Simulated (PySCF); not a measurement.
```xyz
17

N     0.2532    0.0631    1.9178
Si   -0.3305    0.1587    0.2827
Si   -1.7040   -1.6866    0.0047
Si   -1.0275    2.2692   -0.4082
O     1.0302   -0.0537   -0.6151
Si    2.4523   -0.7335   -0.9492
H    -0.3799    0.2105    2.6864
H     1.1497    0.4719    2.1324
H    -1.4810   -2.8306    0.8984
H    -1.6577   -2.2387   -1.3553
H    -3.1033   -1.2872    0.2240
H    -1.5888    3.0437    0.7121
H    -0.0071    3.1454   -0.9989
H    -2.1094    2.1833   -1.3988
H     2.2090   -2.0997   -1.4103
H     3.0090    0.1258   -1.9913
H     3.2788   -0.7294    0.2586
```

Geometry: GFN2-xTB.

Computed with PBE0/pcSseg-1, SCF density, gas phase, non-relativistic in PySCF.

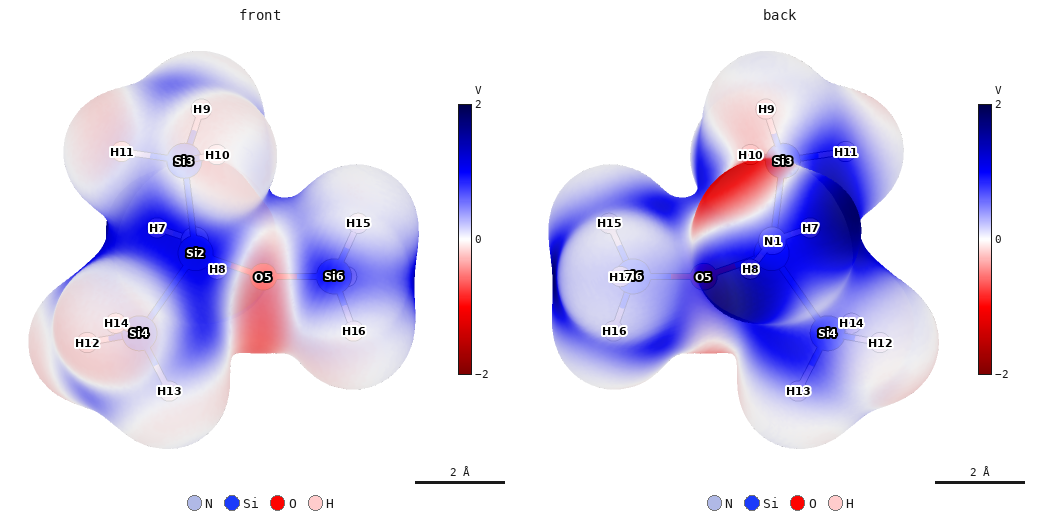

H11NOSi4 (SMILES N[Si]([SiH3])([SiH3])O[SiH3]). The electrostatic potential painted on the density surface at 0.002 e/bohr³, seen from the front and from behind; the colour scale runs from red (negative) to blue (positive).

Which sites attract a positive test charge, and which a negative one?

A positive charge is drawn to the negative regions and a negative charge to the positive ones. The most negative region (about −1.1 V) lies over N1, the most positive (about +1.8 V) over Si2, Si6, H7 and H8. N1 is a likely acceptor of a hydrogen bond.

The PBE0/pcSseg-1 NMR shielding run behind this (17 atoms in its input) needed 44 s (wall time) on one thread of Arm Neoverse V1, with a peak memory of 0.84 GiB. The host was shared with other jobs.
